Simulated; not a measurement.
# LiW3: from a guess to a relaxed structure, part 2 of 3

Where does this trial cell of LiW3 go when cell and atoms are let free?

DFT PBE, scalar-relativistic, plane waves, PAW. Earlier steps stand in the parts before.

## 3. Coarse relaxation

input.yaml reads:

```yaml
crystal:
  lattice:
    - [2.99595214, 0.0, 0.0]
    - [0.0, 2.99595214, 0.0]
    - [0.0, 0.0, 6.74672531]
  atoms:
    - { symbol: Li, position: [0.5, 0.5, 0.0] }
    - { symbol: W, position: [0.5, 0.5, 0.64949449] }
    - { symbol: W, position: [0.5, 0.5, 0.35050551] }
    - { symbol: W, position: [0.0, 0.0, 0.5] }
basis:
  ecutwfc: 420
kpoints:
  mp_grid: { grid: [6, 6, 4] }
hamiltonian:
  xc: pbe
scf:
  occupations: { method: gaussian, width: 0.1 }
  lower_state_search: "off"
output:
  forces: true
  stress: true
  eigenvalues: true
relax:
  adjacent_minimum: "off"
  f_tol: 0.04
  max_steps: 70
  cell: { stress_tol: 0.4 }
```

The run is started by

```console
$ dft run input.yaml --threads 1 --pin off --max-ram 2560MiB --backend cpu --events-out ev --progress --plain --runs-dir out
```

Output:

```text
Warning: RAYON_NUM_THREADS=1 ignored (pool sized by the plan → 1); use --threads N
Engine: dft, x86_64-unknown-linux-gnu
Pseudopotentials: kind: paw
Pseudopotential: Li, paw, valence charge 3, recommended cutoff 420 eV (normal), Li.paw
Pseudopotential: W, paw, valence charge 14, recommended cutoff 420 eV (normal), W.paw
Functional definition: PBE
  parameter kappa = 0.804
  parameter beta = 0.06672455060314922
  exchange = pbe_x(kappa = kappa, mu = beta*pi^2/3)
  correlation = pbe_c(beta = beta)
Crystal: 4 atoms, lattice volume = 60.557 Å³
Basis set: ecut = 420 eV, 1159 PW (Γ), exchange–correlation on 48×48×96 points (8 copies of the dense FFT grid, shifted against one another)
Bands: 27, of which v1, the nominal top of the filled ones, is band 23 counted from 1 (22 counted from 0)
Symmetry: 16 space group operations
Space group: P4/mmm (ITA 123), of the structure as read, at distance tolerance 3.9e-5 Å
k-points: 30 of 144
Non-local potential: Li, projectors of the file, l = 0: 3, l = 1: 2, l = 2: 1
Non-local potential: W, projectors of the file, l = 0: 3, l = 1: 2, l = 2: 2, l = 3: 1
PAW form: soft (Blöchl's): semilocal exchange-correlation on the pseudo side does not see the compensation charge
PAW one-centre angular grid: Li, 110 points (default); XC on 64 Gauss nodes
PAW one-centre angular grid: W, 590 points (default); XC on 64 Gauss nodes
Initial density: superposition of atomic densities (neutral atoms: chi_scale 0, normalization atom), corrected by the library's trained network
Initial wavefunctions: pseudopotential atomic-orbital guess
Functional: x = pbe(κ = 0.804, μ = 0.2195149727645171), c = pbe(β = 0.06672455060314922)
SCF iter   1: F=—  HF=-31345.540571 eV  |F-HF|=—  |Δ(HF+E_count)|=         —  Δρ=2.57e-2  dr2=6.97e-1  ethr=1.77e-3  ⟨swp⟩=6.9  Hψ=3640  notcnv=0
preconditioner: auto → LDOS  [metal: Δε(μ)=0.040 eV  Ē_g=6.119 eV  σ=0.100 eV  W_gap=0.22  n_scr=16 (ndim 8)  ℏωp=20.8 eV  f_vac=0.019  D(μ)=3.20/eV (n_scr^D=30)  β→1.0]
SCF iter   2: F=—  HF=-31345.378374 eV  |F-HF|=—  |Δ(HF+E_count)|=   1.62e-1  Δρ=9.80e-3  dr2=8.62e-2  ethr=1.55e-3  ⟨swp⟩=2.6  Hψ=1436  notcnv=0  defer=5
preconditioner: auto → Kerker (q_TF=auto, 2.597 Å⁻¹)  [metal: Δε(μ)=0.015 eV  Ē_g=6.155 eV  σ=0.100 eV  W_gap=0.08  n_scr=16 (ndim 8)  ℏωp=20.8 eV  f_vac=0.007  D(μ)=3.60/eV (n_scr^D=38)  β→0.5]
SCF iter   3: F=—  HF=-31345.367340 eV  |F-HF|=—  |Δ(HF+E_count)|=   1.10e-2  Δρ=3.58e-3  dr2=1.86e-2  ethr=1.92e-4  ⟨swp⟩=2.2  Hψ=1162  notcnv=0  defer=5
SCF iter   4: F=—  HF=-31345.365645 eV  |F-HF|=—  |Δ(HF+E_count)|=   1.69e-3  Δρ=1.53e-3  dr2=4.92e-3  ethr=4.14e-5  ⟨swp⟩=2.0  Hψ=987  notcnv=0  defer=5
SCF iter   5: F=—  HF=-31345.364930 eV  |F-HF|=—  |Δ(HF+E_count)|=   7.16e-4  Δρ=4.28e-4  dr2=2.10e-4  ethr=1.09e-5  ⟨swp⟩=2.0  Hψ=1016  notcnv=0  defer=5
SCF iter   6: F=—  HF=-31345.364908 eV  |F-HF|=—  |Δ(HF+E_count)|=   2.12e-5  Δρ=1.38e-4  dr2=1.57e-5  ethr=4.67e-7  ⟨swp⟩=2.1  Hψ=1071  notcnv=0  defer=5
SCF iter   7: F=—  HF=-31345.364889 eV  |F-HF|=—  |Δ(HF+E_count)|=   1.96e-5  Δρ=3.37e-5  dr2=9.18e-7  ethr=3.49e-8  ⟨swp⟩=2.1  Hψ=1152  notcnv=0  defer=5
SCF iter   8: F=—  HF=-31345.364889 eV  |F-HF|=—  |Δ(HF+E_count)|=   3.12e-7  Δρ=9.24e-6  dr2=1.07e-7  ethr=2.22e-10  ⟨swp⟩=8.5  Hψ=3922  notcnv=0
SCF iter   9: F=-31345.364889 eV  HF=-31345.364889 eV  |F-HF|=1.27e-9  |Δ(HF+E_count)|=   7.33e-9  Δρ=2.82e-6  dr2=9.50e-9  ethr=2.22e-10  ⟨swp⟩=4.5  Hψ=2521  notcnv=0
SCF 1 converged in 9 iterations: F = -31345.364889 eV  dr2 = 9.50e-9
relax step   1: F+E_penalty+E_count = -31345.36488904 eV  Δ(F+E_penalty+E_count) = +0.000e0 eV  max|allowed force component| = 2.066e1 eV/Å  Δτ_max = 0.0000 Å  P = +125.774 GPa  Ω = 60.557 Å³  (9 SCF iters, dr2 threshold 1.00e-7 eV, accepted)
Crystal: 4 atoms, lattice volume = 69.538 Å³
Basis set: ecut = 420 eV, 1359 PW (Γ), exchange–correlation on 48×48×96 points (8 copies of the dense FFT grid, shifted against one another)
Initial density: handed on by an earlier stage of this run
Initial wavefunctions: those handed on with the density
SCF iter   1: F=—  HF=-31353.637715 eV  |F-HF|=—  |Δ(HF+E_count)|=         —  Δρ=4.39e-2  dr2=7.61e0  ethr=3.10e-3  ⟨swp⟩=7.2  Hψ=3588  notcnv=0
preconditioner: auto → Kerker (q_TF=auto, 2.537 Å⁻¹)  [metal: Δε(μ)=0.029 eV  Ē_g=4.432 eV  σ=0.100 eV  W_gap=0.16  n_scr=16 (ndim 8)  ℏωp=19.4 eV  f_vac=0.005  D(μ)=4.75/eV (n_scr^D=54)]
SCF iter   2: F=—  HF=-31353.047662 eV  |F-HF|=—  |Δ(HF+E_count)|=   5.90e-1  Δρ=2.45e-2  dr2=2.63e0  ethr=3.10e-3  ⟨swp⟩=2.1  Hψ=1219  notcnv=0  defer=1
SCF iter   3: F=—  HF=-31352.742913 eV  |F-HF|=—  |Δ(HF+E_count)|=   3.05e-1  Δρ=4.37e-3  dr2=3.95e-2  ethr=3.10e-3  ⟨swp⟩=2.3  Hψ=1251  notcnv=0  defer=1
SCF iter   4: F=—  HF=-31352.737470 eV  |F-HF|=—  |Δ(HF+E_count)|=   5.44e-3  Δρ=1.48e-3  dr2=5.79e-3  ethr=8.77e-5  ⟨swp⟩=1.6  Hψ=1085  notcnv=0  defer=1
SCF iter   5: F=—  HF=-31352.736720 eV  |F-HF|=—  |Δ(HF+E_count)|=   7.50e-4  Δρ=4.91e-4  dr2=3.56e-4  ethr=1.29e-5  ⟨swp⟩=2.0  Hψ=930  notcnv=0  defer=1
SCF iter   6: F=—  HF=-31352.736694 eV  |F-HF|=—  |Δ(HF+E_count)|=   2.64e-5  Δρ=1.63e-4  dr2=2.76e-5  ethr=7.92e-7  ⟨swp⟩=2.1  Hψ=1041  notcnv=0  defer=1
SCF iter   7: F=—  HF=-31352.736705 eV  |F-HF|=—  |Δ(HF+E_count)|=   1.14e-5  Δρ=4.44e-5  dr2=1.65e-6  ethr=6.13e-8  ⟨swp⟩=2.0  Hψ=1032  notcnv=0  defer=1
SCF iter   8: F=-31352.736706 eV  HF=-31352.736706 eV  |F-HF|=2.32e-8  |Δ(HF+E_count)|=   1.07e-6  Δρ=1.06e-5  dr2=9.42e-8  ethr=8.89e-10  ⟨swp⟩=8.0  Hψ=3781  notcnv=0
the search or the solves at the SCF's close seem to have found levels that the self-consistency loop had missed (the run counts 2). By its estimate they hold under 1e-12 electrons; where the run keeps them, the occupations were computed again with them
SCF 2 converged in 8 iterations: F = -31352.736706 eV  dr2 = 9.42e-8
relax step   2: F+E_penalty+E_count = -31352.73670610 eV  Δ(F+E_penalty+E_count) = -7.372e0 eV  max|allowed force component| = 1.704e0 eV/Å  Δτ_max = 0.1875 Å  P = +28.794 GPa  Ω = 69.538 Å³  energy of the carried Pulay correction = -4.394e-3 eV  (8 SCF iters, dr2 threshold 4.00e-7 eV, accepted)
Crystal: 4 atoms, lattice volume = 74.896 Å³
Basis set: ecut = 420 eV, 1481 PW (Γ), exchange–correlation on 48×48×96 points (8 copies of the dense FFT grid, shifted against one another)
iter 1 solved again at ethr=1.73e-4 eV; its pass at ethr=3.10e-3 eV (dr2=7.78e-2 eV) is discarded
SCF iter   1: F=—  HF=-31353.571833 eV  |F-HF|=—  |Δ(HF+E_count)|=         —  Δρ=5.64e-3  dr2=7.75e-2  ethr=1.73e-4  ⟨swp⟩=1.4  Hψ=4198  notcnv=0
preconditioner: auto → Kerker (q_TF=auto, 2.506 Å⁻¹)  [metal: Δε(μ)=0.073 eV  Ē_g=4.274 eV  σ=0.100 eV  W_gap=0.39  n_scr=16 (ndim 8)  ℏωp=18.7 eV  f_vac=0.008  D(μ)=5.54/eV (n_scr^D=56)]
SCF iter   2: F=—  HF=-31353.565256 eV  |F-HF|=—  |Δ(HF+E_count)|=   6.58e-3  Δρ=3.33e-3  dr2=3.14e-2  ethr=1.72e-4  ⟨swp⟩=1.0  Hψ=810  notcnv=0
SCF iter   3: F=—  HF=-31353.560739 eV  |F-HF|=—  |Δ(HF+E_count)|=   4.52e-3  Δρ=5.44e-4  dr2=7.63e-4  ethr=6.99e-5  ⟨swp⟩=2.0  Hψ=1018  notcnv=0
SCF iter   4: F=—  HF=-31353.560664 eV  |F-HF|=—  |Δ(HF+E_count)|=   7.44e-5  Δρ=2.31e-4  dr2=7.15e-5  ethr=1.70e-6  ⟨swp⟩=2.0  Hψ=1339  notcnv=0
SCF iter   5: F=—  HF=-31353.560609 eV  |F-HF|=—  |Δ(HF+E_count)|=   5.57e-5  Δρ=7.38e-5  dr2=9.67e-6  ethr=1.59e-7  ⟨swp⟩=2.0  Hψ=1286  notcnv=0
SCF iter   6: F=—  HF=-31353.560609 eV  |F-HF|=—  |Δ(HF+E_count)|=   4.30e-7  Δρ=2.77e-5  dr2=9.17e-7  ethr=2.15e-8  ⟨swp⟩=1.9  Hψ=891  notcnv=0
SCF iter   7: F=-31353.560609 eV  HF=-31353.560609 eV  |F-HF|=1.94e-8  |Δ(HF+E_count)|=   3.86e-7  Δρ=6.10e-6  dr2=3.22e-8  ethr=8.89e-10  ⟨swp⟩=6.5  Hψ=3288  notcnv=0
SCF 3 converged in 7 iterations: F = -31353.560609 eV  dr2 = 3.22e-8
relax step   3: F+E_penalty+E_count = -31353.56060943 eV  Δ(F+E_penalty+E_count) = -8.239e-1 eV  max|allowed force component| = 5.865e-1 eV/Å  Δτ_max = 0.0181 Å  P = +14.322 GPa  Ω = 74.896 Å³  energy of the carried Pulay correction = -6.740e-3 eV  (7 SCF iters, dr2 threshold 4.00e-7 eV, accepted)
[... from here on, the SCF cycles and remarks between the steps are left out ...]
relax step   4: F+E_penalty+E_count = -31353.98102818 eV  Δ(F+E_penalty+E_count) = -4.204e-1 eV  max|allowed force component| = 2.123e-1 eV/Å  Δτ_max = 0.0185 Å  P = +5.471 GPa  Ω = 79.533 Å³  energy of the carried Pulay correction = -8.627e-3 eV  (7 SCF iters, dr2 threshold 4.00e-7 eV, accepted)
relax step   5: F+E_penalty+E_count = -31354.21855894 eV  Δ(F+E_penalty+E_count) = -2.375e-1 eV  max|allowed force component| = 7.356e-1 eV/Å  Δτ_max = 0.0219 Å  P = +2.361 GPa  Ω = 82.263 Å³  energy of the carried Pulay correction = -9.682e-3 eV  (8 SCF iters, dr2 threshold 4.00e-7 eV, accepted)
relax step   6: F+E_penalty+E_count = -31354.46222327 eV  Δ(F+E_penalty+E_count) = -2.437e-1 eV  max|allowed force component| = 8.433e-1 eV/Å  Δτ_max = 0.0149 Å  P = -1.027 GPa  Ω = 83.204 Å³  energy of the carried Pulay correction = -1.004e-2 eV  (7 SCF iters, dr2 threshold 4.00e-7 eV, accepted)
relax step   7: F+E_penalty+E_count = -31354.76976607 eV  Δ(F+E_penalty+E_count) = -3.075e-1 eV  max|allowed force component| = 3.935e-1 eV/Å  Δτ_max = 0.0533 Å  P = -2.725 GPa  Ω = 81.496 Å³  energy of the carried Pulay correction = -9.390e-3 eV  (7 SCF iters, dr2 threshold 4.00e-7 eV, accepted)
relax step   8: F+E_penalty+E_count = -31354.81680929 eV  Δ(F+E_penalty+E_count) = -4.704e-2 eV  max|allowed force component| = 2.260e-1 eV/Å  Δτ_max = 0.0829 Å  P = -0.717 GPa  Ω = 76.741 Å³  energy of the carried Pulay correction = -7.506e-3 eV  (7 SCF iters, dr2 threshold 4.00e-7 eV, accepted)
relax step   9: F+E_penalty+E_count = -31354.84269235 eV  Δ(F+E_penalty+E_count) = -2.588e-2 eV  max|allowed force component| = 1.398e-1 eV/Å  Δτ_max = 0.0176 Å  P = -0.079 GPa  Ω = 77.362 Å³  energy of the carried Pulay correction = -7.759e-3 eV  (6 SCF iters, dr2 threshold 4.00e-7 eV, accepted)
relax step  10: F+E_penalty+E_count = -31354.84478784 eV  Δ(F+E_penalty+E_count) = -2.095e-3 eV  max|allowed force component| = 1.476e-2 eV/Å  Δτ_max = 0.0110 Å  P = +0.191 GPa  Ω = 77.727 Å³  energy of the carried Pulay correction = -7.907e-3 eV  (6 SCF iters, dr2 threshold 4.00e-7 eV, accepted)
relax step  11: F+E_penalty+E_count = -31354.84488244 eV  Δ(F+E_penalty+E_count) = -9.460e-5 eV  max|allowed force component| = 5.118e-4 eV/Å  Δτ_max = 0.0001 Å  P = +0.042 GPa  Ω = 77.778 Å³  energy of the carried Pulay correction = -7.927e-3 eV  (6 SCF iters, dr2 threshold 4.00e-7 eV, accepted)
relax step  12: F+E_penalty+E_count = -31354.97036756 eV  Δ(F+E_penalty+E_count) = -1.255e-1 eV  max|allowed force component| = 6.104e-3 eV/Å  Δτ_max = 0.0000 Å  P = +2.208 GPa  Ω = 77.778 Å³  stress off target by 5.91e0 GPa  SCF on the basis re-selected at this cell (its energy is not comparable with the rows above)  (7 SCF iters)
relax step  13: F+E_penalty+E_count = -31355.01435482 eV  Δ(F+E_penalty+E_count) = -4.399e-2 eV  max|allowed force component| = 9.045e-3 eV/Å  Δτ_max = 0.0149 Å  P = +1.113 GPa  Ω = 79.080 Å³  energy of the carried Pulay correction = -3.346e-4 eV  (6 SCF iters, dr2 threshold 4.00e-7 eV, accepted)
relax step  14: F+E_penalty+E_count = -31355.02611058 eV  Δ(F+E_penalty+E_count) = -1.176e-2 eV  max|allowed force component| = 9.811e-3 eV/Å  Δτ_max = 0.0122 Å  P = +0.098 GPa  Ω = 80.253 Å³  energy of the carried Pulay correction = -6.344e-4 eV  (6 SCF iters, dr2 threshold 4.00e-7 eV, accepted)
Basis set: ecut = 420 eV, 1507 PW (Γ), exchange–correlation on 40×40×128 points (8 copies of the dense FFT grid, shifted against one another)
iter 1 solved again at ethr=4.77e-8 eV; its pass at ethr=3.10e-3 eV (dr2=2.15e-5 eV) is discarded
SCF iter   1: F=—  HF=-31355.026708 eV  |F-HF|=—  |Δ(HF+E_count)|=         —  Δρ=1.50e-4  dr2=1.15e-6  ethr=4.77e-8  ⟨swp⟩=3.9  Hψ=5720  notcnv=0
preconditioner: auto → Kerker (q_TF=auto, 2.478 Å⁻¹)  [metal: Δε(μ)=0.018 eV  Ē_g=3.907 eV  σ=0.100 eV  W_gap=0.10  n_scr=18 (ndim 8)  ℏωp=18.1 eV  f_vac=0.000  D(μ)=5.70/eV (n_scr^D=66)]
SCF iter   2: F=—  HF=-31355.026731 eV  |F-HF|=—  |Δ(HF+E_count)|=   2.24e-5  Δρ=7.74e-5  dr2=3.01e-7  ethr=2.55e-9  ⟨swp⟩=2.0  Hψ=1360  notcnv=0
SCF iter   3: F=—  HF=-31355.026755 eV  |F-HF|=—  |Δ(HF+E_count)|=   2.46e-5  Δρ=2.47e-6  dr2=3.50e-9  ethr=6.69e-10  ⟨swp⟩=2.1  Hψ=1383  notcnv=0
iter 4 did not close the SCF: its close was put off for the readings that it lacked (scf_convergence_deferred on its scf_iter line)
SCF iter   4: F=-31355.026755 eV  HF=-31355.026755 eV  |F-HF|=1.42e-10  |Δ(HF+E_count)|=  4.44e-10  Δρ=5.90e-7  dr2=2.52e-10  ethr=7.77e-12  ⟨swp⟩=1.9  Hψ=928  notcnv=0
iter 5 did not close the SCF: its close was put off for the readings that it lacked (scf_convergence_deferred on its scf_iter line)
SCF iter   5: F=-31355.026755 eV  HF=-31355.026755 eV  |F-HF|=3.64e-12  |Δ(HF+E_count)|=  2.00e-10  Δρ=1.58e-7  dr2=3.87e-11  ethr=1.00e-12  ⟨swp⟩=1.4  Hψ=829  notcnv=0
SCF iter   6: F=-31355.026755 eV  HF=-31355.026755 eV  |F-HF|=1.09e-11  |Δ(HF+E_count)|=  3.64e-12  Δρ=4.74e-8  dr2=6.13e-12  ethr=1.00e-12  ⟨swp⟩=2.4  Hψ=2048  notcnv=0
SCF 15 converged in 6 iterations: F = -31355.026755 eV  dr2 = 6.13e-12
relax step  15: F+E_penalty+E_count = -31355.02675538 eV  Δ(F+E_penalty+E_count) = -6.448e-4 eV  max|allowed force component| = 1.015e-2 eV/Å  Δτ_max = 0.0000 Å  P = +0.095 GPa  Ω = 80.253 Å³  stress off target by 3.54e-1 GPa  SCF on the basis re-selected at this cell (its energy is not comparable with the rows above)  (6 SCF iters)
basis re-selected at this cell: Δ(F+E_penalty+E_count) = -6.448e-4 eV, ΔP = -0.003 GPa vs the last step (what re-selecting the basis moved, of the pressure what is left beyond the Pulay correction that the steps carried, after the strain that the cell walked since its last selection, with what the two solves' SCF thresholds leave and, on support functions, any second-order correction that the steps lacked; it is no measure of the basis error at this ecutwfc). The dense FFT grid was sized anew with the basis: this SCF ran on 20×20×64 points, the steps before it on 24×24×60, so part of this shift can come from that change (see relax.cell in the input reference). This SCF's stress stands 3.54e-1 GPa from its target on what of the cell is left free (relax.cell.stress_tol is 4.00e-1 GPa) and its largest allowed force component is 1.01e-2 eV/Å (relax.f_tol is 4.00e-2 eV/Å): within both
SCF converged after 6 iterations
Free energy (F): -31355.026755 eV
Harris-Foulkes:  -31355.026755 eV  (|F-HF|=1.09e-11)
Internal energy: -31354.998278 eV  (E = F + TS)
E sigma→0 (E₀):  -31355.012517 eV
Entropy (-TS):   -0.028477 eV (-7.119 meV/atom)
Fermi energy:    12.954330 eV
--- Per-component energies (eV) ---
  E_band       = -689.125794
  E_kinetic    = 1367.712689
  E_local      = -6428.320668  (includes V_loc(G=0)·N_el)
  E_nonlocal   = -26.633506
  E_hartree    = 2755.417122
  E_xc         = -807.040134
  E_vxc        = -724.338040  (∫ρ·V_xc dr)
  E_paw        = -25709.376610  (= ΣΔE_a)
  E_vpaw       = -388.380203  (= ΣTr[D̂ρ^β])
  E_aug_tail   = -0.000168  (compensation charges beyond the density's cutoff)
  E_ewald      = -2506.757002
  E_smearing   = -0.028477  (= −TS)
  E_closure    = 0.000000  (closes the sum)
  Σ components = -31355.026755   (vs F -31355.026755, Δ=0.00e0)
--- Forces (eV/Å), atoms counted from 1 ---
  atom   1  Li     0.00000000     0.00000000     0.00000000
  atom   2  W     -0.00000000     0.00000000    -0.01014825
  atom   3  W      0.00000000    -0.00000000     0.01014825
  atom   4  W      0.00000000    -0.00000000     0.00000000
  max |Σ_I F_I| component: 1.73e-18 eV/Å
--- Stress (GPa, compression-positive) ---
       -0.035416       0.000000      -0.000000
        0.000000      -0.035416       0.000000
       -0.000000       0.000000       0.354451
  P = ⅓ Tr σ = 0.0945 GPa (0.945 kbar)
--- Band table (eV; the first three rows and the last of 30) ---
  k-point 0: bands = ["-60.9567", "-60.9286", "-60.4491", "-33.6423", "-25.5347", "-25.3136", "-25.1956", "-25.1956", "-24.9662", "-24.9662", "-24.5108", "-24.4087", "-24.4087", "4.6118", "7.4769", "7.7267", "7.8294", "10.1568", "10.4148", "11.6802", "12.1449", "12.1449", "13.1178", "13.6668", "13.8061", "13.8061", "15.5745"]
  k-point 1: bands = ["-60.9567", "-60.9286", "-60.4491", "-33.6423", "-25.5346", "-25.3137", "-25.1956", "-25.1956", "-24.9662", "-24.9662", "-24.5108", "-24.4087", "-24.4087", "4.6184", "7.4224", "7.7318", "7.8295", "10.1562", "10.5430", "11.6759", "12.1436", "12.1436", "13.1190", "13.6668", "13.8115", "13.8115", "15.5744"]
  k-point 2: bands = ["-60.9567", "-60.9286", "-60.4491", "-33.6423", "-25.5345", "-25.3138", "-25.1956", "-25.1956", "-24.9662", "-24.9662", "-24.5107", "-24.4087", "-24.4087", "4.6250", "7.3718", "7.7349", "7.8296", "10.1556", "10.6769", "11.6691", "12.1424", "12.1424", "13.1201", "13.6668", "13.8170", "13.8170", "15.5744"]
  k-point 29: bands = ["-60.8919", "-60.8891", "-60.4338", "-33.6272", "-25.7117", "-25.7117", "-25.3213", "-25.3213", "-25.2372", "-25.1546", "-24.7468", "-24.6126", "-24.6126", "7.6649", "8.1246", "9.1188", "9.1188", "9.9310", "10.9966", "10.9966", "14.1424", "14.1424", "14.2411", "15.2505", "16.3536", "16.3536", "16.9357"]
--- Relaxed structure (13 steps of the walk, 13 accepted, 2 SCFs on fresh bases) ---
  F+E_penalty+E_count = -31355.02675538 eV   max|allowed force component| = 1.015e-2 eV/Å   (the final SCF, on the basis selected at the relaxed cell)
  cell:  # Å, volume = 80.2530 Å³
    - [2.9849749648190826, -2.7113839664365642e-33, 2.7982127508295672e-31]
    - [-2.123649592678935e-33, 2.9849749648190826, -1.2480172092759665e-32]
    - [6.162454090297672e-31, -2.810468558799384e-32, 9.006995894887421]
  atoms:
    - { symbol: Li, position: [0.5, 0.5, 3.8568121487151675e-19] }
    - { symbol: W, position: [0.5, 0.5, 0.6827554120630344] }
    - { symbol: W, position: [0.5, 0.5, 0.3172445879369651] }
    - { symbol: W, position: [5.831084002318285e-33, 9.542216055559884e-36, 0.49999999999999994] }
```

Wall time 33 s (1 thread of INTEL XEON PLATINUM 8581C at 2.10GHz (Emerald Rapids), shared host); peak memory 0.41 GiB.

Relaxation path:

```csv
step,E - E(step 1) (eV/cell),largest force component (eV/Å),pressure (GPa),volume (Å³)
1,0.0000,20.6594,125.77,60.56
2,-7.3718,1.7042,28.79,69.54
3,-8.1957,0.5865,14.32,74.90
4,-8.6161,0.2123,5.47,79.53
5,-8.8537,0.7356,2.36,82.26
6,-9.0973,0.8433,-1.03,83.20
7,-9.4049,0.3935,-2.72,81.50
8,-9.4519,0.2260,-0.72,76.74
9,-9.4778,0.1398,-0.08,77.36
10,-9.4799,0.0148,0.19,77.73
11,-9.4800,0.0005,0.04,77.78
12,-9.6055,0.0061,2.21,77.78
13,-9.6495,0.0090,1.11,79.08
14,-9.6612,0.0098,0.10,80.25
15,-9.6619,0.0101,0.09,80.25
```

Step 1 is the start. Steps 12, 15 each repeat the geometry before them on a plane-wave basis chosen anew, so the energy can jump there without any move.

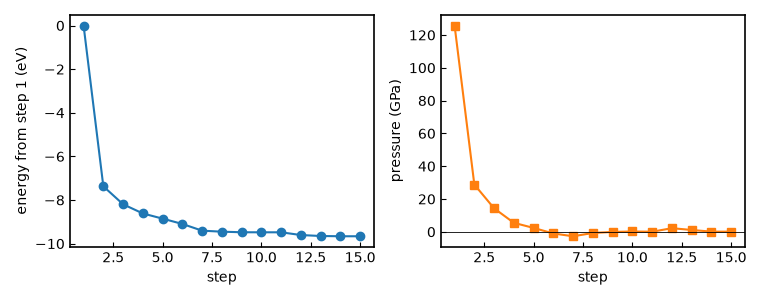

Energy and pressure along the relaxation.

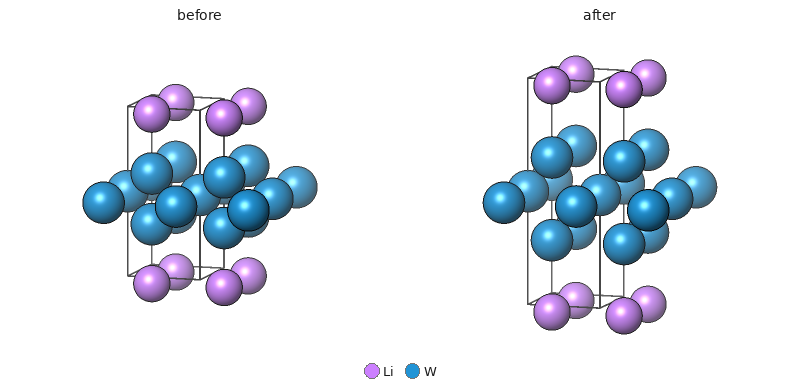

The structure before (left) and after (right) the relaxation, drawn at the same scale.

|  | before | after | change |
| --- | --- | --- | --- |
| a (Å) | 2.996 | 2.985 | -0.4 % |
| b (Å) | 2.996 | 2.985 | -0.4 % |
| c (Å) | 6.747 | 9.007 | +33.5 % |
| volume (Å³/atom) | 15.14 | 20.06 | +32.5 % |
| shortest distance (Å) | 2.017 | 2.677 | +32.7 % |
| space group (0.01 Å) | P4/mmm | P4/mmm | same |

Forces and stress were held to the start's 16 operations: a distortion of lower symmetry was not tested.

(Continued in part 3 of 3.)
